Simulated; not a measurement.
## WH2Cl2OF3: nudged elastic band (part 2 of 2)

Continued. System: WH2Cl2OF3, multiplicity 2. Method: UKS PBE/def2-SVP. It belongs to a series of runs on one base structure; here: band between the two ends.

Geometry of the input (Å):
```
W  0.0198  -0.0680  0.2430
Cl 0.5240  0.9316  2.3379
F  1.6621  -0.2302  -0.6367
H  0.3415  1.6019  0.0548
O  -1.7938  -0.0542  0.6407
H  -2.6636  -0.1462  0.2077
F  0.5637  -1.6147  1.1668
F  -0.6040  -0.0171  -1.5361
Cl -0.4167  -0.6595  4.2357
```

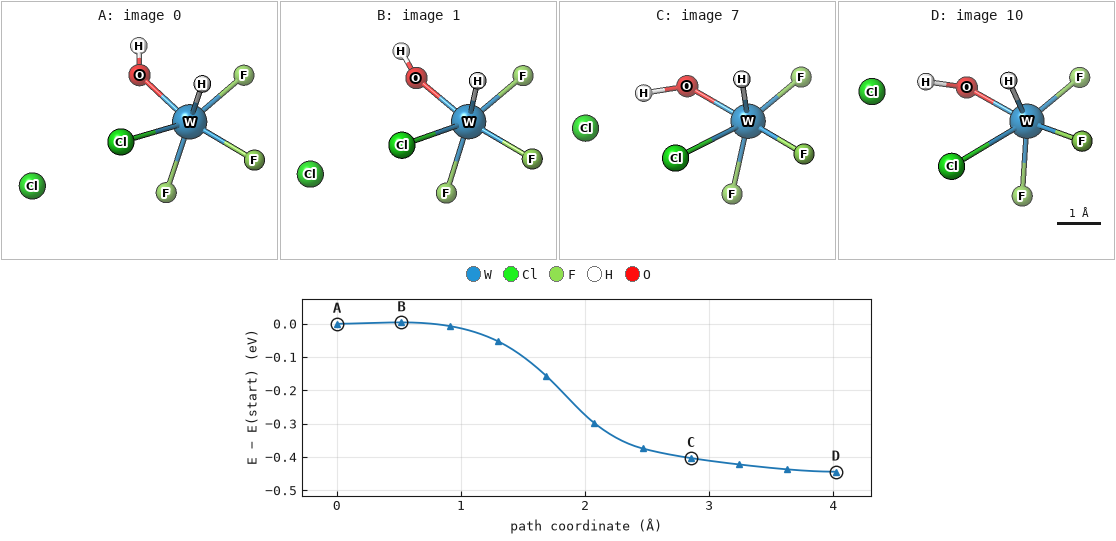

Figure 1. Images of the last band (counted from 0; ball-and-stick, seen at a tilt) above the energy along the path; the line is a cubic interpolation that uses the forces. The highest image is number 1, 0.004 eV above the start and 0.448 eV above the end (the climbing image); the end lies 0.444 eV below the start. The path is 4.02 Å long. The band converged in 30 iterations.

```
Total energy: -37070.70143795 eV, -1362.3231504206 hartree
Atom 0 at     0.047847    -0.083087     0.195436 Å, force     0.000255     0.002605    -0.000882 eV/Å
Atom 1 at     0.649865     0.879706     2.297885 Å, force     0.000043    -0.000274    -0.000182 eV/Å
Atom 2 at     1.723274    -0.168889    -0.626126 Å, force    -0.000222    -0.001150     0.000244 eV/Å
Atom 3 at     0.284814     1.605400     0.056598 Å, force    -0.000337    -0.000255     0.000493 eV/Å
Atom 4 at    -1.735291    -0.084003     0.652750 Å, force    -0.000096     0.000336     0.000259 eV/Å
Atom 5 at    -2.699952    -0.159053     0.549831 Å, force     0.000008    -0.000786    -0.000144 eV/Å
Atom 6 at     0.588540    -1.645474     1.098993 Å, force     0.000491    -0.000798     0.000286 eV/Å
Atom 7 at    -0.547637    -0.022610    -1.585821 Å, force    -0.000066     0.000116    -0.000155 eV/Å
Atom 8 at    -0.678560    -0.578289     4.074153 Å, force    -0.000077     0.000206     0.000081 eV/Å
Dipole moment:    -0.673455     0.101251    -0.535259 e Å
this run last wrote the band of iteration 30 to [file]
```

The last band as extended XYZ (Å, eV, eV/Å):
```
9
Properties=species:S:1:pos:R:3:forces:R:3 image=0 energy=-37070.70554
W     0.0198   -0.0680    0.2430    0.0240  -0.0212  -0.0087
Cl    0.5240    0.9316    2.3379   -0.0042   0.0001  -0.0257
F     1.6621   -0.2302   -0.6367   -0.0159  -0.0023   0.0107
H     0.3415    1.6019    0.0548   -0.0041   0.0015   0.0182
O    -1.7938   -0.0542    0.6407   -0.0053  -0.0006   0.0140
H    -2.6636   -0.1462    0.2077    0.0110  -0.0044  -0.0044
F     0.5637   -1.6147    1.1668   -0.0114   0.0118  -0.0088
F    -0.6040   -0.0171   -1.5361    0.0047   0.0097   0.0045
Cl   -0.4167   -0.6595    4.2357    0.0012   0.0054   0.0002
9
Properties=species:S:1:pos:R:3:forces:R:3 image=1 energy=-37070.70137
W     0.0478   -0.0831    0.1954    0.0003   0.0026  -0.0009
Cl    0.6499    0.8797    2.2979    0.0000  -0.0003  -0.0002
F     1.7233   -0.1689   -0.6261   -0.0002  -0.0011   0.0002
H     0.2848    1.6054    0.0566   -0.0003  -0.0003   0.0005
O    -1.7353   -0.0840    0.6528   -0.0001   0.0003   0.0003
H    -2.7000   -0.1591    0.5498    0.0000  -0.0008  -0.0001
F     0.5885   -1.6455    1.0990    0.0005  -0.0008   0.0003
F    -0.5476   -0.0226   -1.5858   -0.0001   0.0001  -0.0002
Cl   -0.6786   -0.5783    4.0742   -0.0001   0.0002   0.0001
9
Properties=species:S:1:pos:R:3:forces:R:3 image=2 energy=-37070.71233
W     0.0473   -0.0929    0.1427    0.0086  -0.0037  -0.0169
Cl    0.6960    0.8355    2.2618   -0.0109  -0.0174   0.0096
F     1.7548   -0.1517   -0.6137    0.0074   0.0092   0.0074
H     0.2635    1.6006    0.0423   -0.0035   0.0002  -0.0063
O    -1.7186   -0.0735    0.6345    0.0010   0.0043  -0.0047
H    -2.6579   -0.1093    0.8825    0.0062  -0.0049   0.0517
F     0.5581   -1.6707    1.0387   -0.0035  -0.0033  -0.0025
F    -0.5178   -0.0251   -1.6415    0.0069  -0.0007  -0.0068
Cl   -0.7926   -0.5691    3.9663   -0.0121   0.0163  -0.0315
9
Properties=species:S:1:pos:R:3:forces:R:3 image=3 energy=-37070.75759
W     0.0321   -0.0969    0.0918    0.0361  -0.0053  -0.0244
Cl    0.7747    0.6955    2.2506   -0.0201  -0.0026  -0.0130
F     1.7459   -0.2185   -0.6500    0.0020   0.0070   0.0123
H     0.3418    1.5838    0.0651   -0.0009   0.0065   0.0090
O    -1.7102    0.0211    0.6535   -0.0294   0.0007  -0.0295
H    -2.5121    0.0179    1.2084    0.0751  -0.0190   0.1348
F     0.4438   -1.7332    0.9316   -0.0057  -0.0136  -0.0154
F    -0.5534    0.0618   -1.6738    0.0041  -0.0019  -0.0166
Cl   -0.9297   -0.5878    3.8365   -0.0613   0.0282  -0.0573
9
Properties=species:S:1:pos:R:3:forces:R:3 image=4 energy=-37070.86111
W     0.0114   -0.0916    0.0490    0.0390   0.0037  -0.0247
Cl    0.8247    0.5197    2.2592   -0.0335  -0.0125  -0.0216
F     1.7215   -0.3270   -0.6861    0.0052   0.0053   0.0140
H     0.4728    1.5515    0.1256   -0.0041   0.0058  -0.0018
O    -1.7049    0.1591    0.6693   -0.0119  -0.0072  -0.0141
H    -2.2778    0.1247    1.4703    0.1789  -0.0704   0.2131
F     0.2688   -1.7919    0.8189   -0.0167   0.0059  -0.0189
F    -0.5831    0.2012   -1.6897   -0.0180   0.0041  -0.0370
Cl   -1.1005   -0.6021    3.6973   -0.1389   0.0653  -0.1091
9
Properties=species:S:1:pos:R:3:forces:R:3 image=5 energy=-37071.00323
W    -0.0146   -0.0965    0.0085   -0.0026   0.0195  -0.0196
Cl    0.8569    0.4303    2.2517   -0.0154  -0.0252   0.0030
F     1.6957   -0.3820   -0.7195    0.0222   0.0163  -0.0042
H     0.5181    1.5214    0.1350   -0.0141   0.0018   0.0023
O    -1.6779    0.2146    0.7289   -0.0246  -0.0091   0.0260
H    -2.0280    0.1208    1.6740    0.2065  -0.0756   0.1373
F     0.1752   -1.8128    0.7590   -0.0092  -0.0150  -0.0205
F    -0.6425    0.2391   -1.7069   -0.0252  -0.0036  -0.0135
Cl   -1.2500   -0.4912    3.5829   -0.1375   0.0909  -0.1109
9
Properties=species:S:1:pos:R:3:forces:R:3 image=6 energy=-37071.07963
W    -0.0181   -0.1150   -0.0349   -0.0062   0.0017   0.0015
Cl    0.8364    0.3464    2.2933    0.0041  -0.0360   0.0010
F     1.7568   -0.2372   -0.6566    0.0164   0.0315   0.0016
H     0.4195    1.5171    0.1946   -0.0172  -0.0022   0.0125
O    -1.6468    0.1539    0.7363   -0.0008  -0.0080   0.0258
H    -1.8885    0.0675    1.7581    0.0421  -0.0069   0.0181
F     0.2316   -1.8414    0.6695    0.0060  -0.0234  -0.0265
F    -0.6286    0.1785   -1.7613   -0.0096  -0.0123  -0.0089
Cl   -1.4294   -0.3260    3.5146   -0.0348   0.0555  -0.0251
9
Properties=species:S:1:pos:R:3:forces:R:3 image=7 energy=-37071.10853
W    -0.0083   -0.1494   -0.0551    0.0060  -0.0058  -0.0059
Cl    0.8290    0.2474    2.3253    0.0032  -0.0242   0.0017
F     1.7899   -0.0529   -0.6145    0.0002   0.0183   0.0020
H     0.2933    1.4944    0.2673   -0.0116  -0.0055   0.0129
O    -1.6327    0.0374    0.7266   -0.0034  -0.0091   0.0029
H    -1.8748    0.0494    1.7691    0.0069   0.0035   0.0049
F     0.3671   -1.8814    0.5732    0.0099  -0.0086  -0.0189
F    -0.6097    0.0996   -1.7910   -0.0010  -0.0037  -0.0024
Cl   -1.5208   -0.1007    3.5128   -0.0102   0.0351   0.0028
9
Properties=species:S:1:pos:R:3:forces:R:3 image=8 energy=-37071.12767
W     0.0054   -0.1875   -0.0582    0.0053  -0.0051   0.0021
Cl    0.8219    0.1572    2.3490    0.0045  -0.0183   0.0044
F     1.7873    0.1064   -0.6002   -0.0039   0.0128   0.0012
H     0.1766    1.4557    0.3416   -0.0055  -0.0065   0.0102
O    -1.6235   -0.0995    0.7238   -0.0023  -0.0114   0.0015
H    -1.8798    0.0284    1.7603   -0.0003   0.0024  -0.0034
F     0.5198   -1.9078    0.4972    0.0078  -0.0016  -0.0132
F    -0.6030    0.0339   -1.7957   -0.0026   0.0000  -0.0023
Cl   -1.5717    0.1568    3.4959   -0.0030   0.0278  -0.0005
9
Properties=species:S:1:pos:R:3:forces:R:3 image=9 energy=-37071.14244
W     0.0208   -0.2240   -0.0477    0.0006  -0.0028   0.0020
Cl    0.8136    0.0638    2.3730    0.0005  -0.0131   0.0021
F     1.7588    0.2551   -0.5965   -0.0024   0.0092  -0.0006
H     0.0737    1.4038    0.4323   -0.0040  -0.0049   0.0095
O    -1.6145   -0.2319    0.7265   -0.0001  -0.0062   0.0004
H    -1.8880    0.0084    1.7360   -0.0001   0.0016  -0.0016
F     0.6671   -1.9203    0.4358    0.0071  -0.0025  -0.0085
F    -0.6045   -0.0266   -1.7834   -0.0012  -0.0008   0.0008
Cl   -1.5940    0.4153    3.4376   -0.0005   0.0195  -0.0041
9
Properties=species:S:1:pos:R:3:forces:R:3 image=10 energy=-37071.14939
W     0.0374   -0.2560   -0.0276   -0.0088  -0.0014   0.0170
Cl    0.8011   -0.0329    2.4026   -0.0042   0.0064  -0.0092
F     1.7035    0.4097   -0.5983    0.0006  -0.0017   0.0004
H    -0.0172    1.3399    0.5419    0.0020   0.0006   0.0059
O    -1.6073   -0.3433    0.7288    0.0068   0.0050   0.0034
H    -1.8936    0.0001    1.6987    0.0006  -0.0035  -0.0063
F     0.8065   -1.9173    0.3884    0.0027  -0.0044  -0.0045
F    -0.6066   -0.1106   -1.7636   -0.0012   0.0001  -0.0025
Cl   -1.5908    0.6540    3.3427    0.0015  -0.0011  -0.0043
```

Key numbers:

- outcome: converged
- highest image above the start: 0.004 eV
- highest image above the end: 0.448 eV
- hardware: 4 threads of Arm Neoverse V2, 24 GiB of memory available, shared host
- wall time: 16 min (CPU time 60 min)
- peak memory: 0.33 GiB

Remarks:

Whether the highest image is a saddle point, and of what order, was not checked.
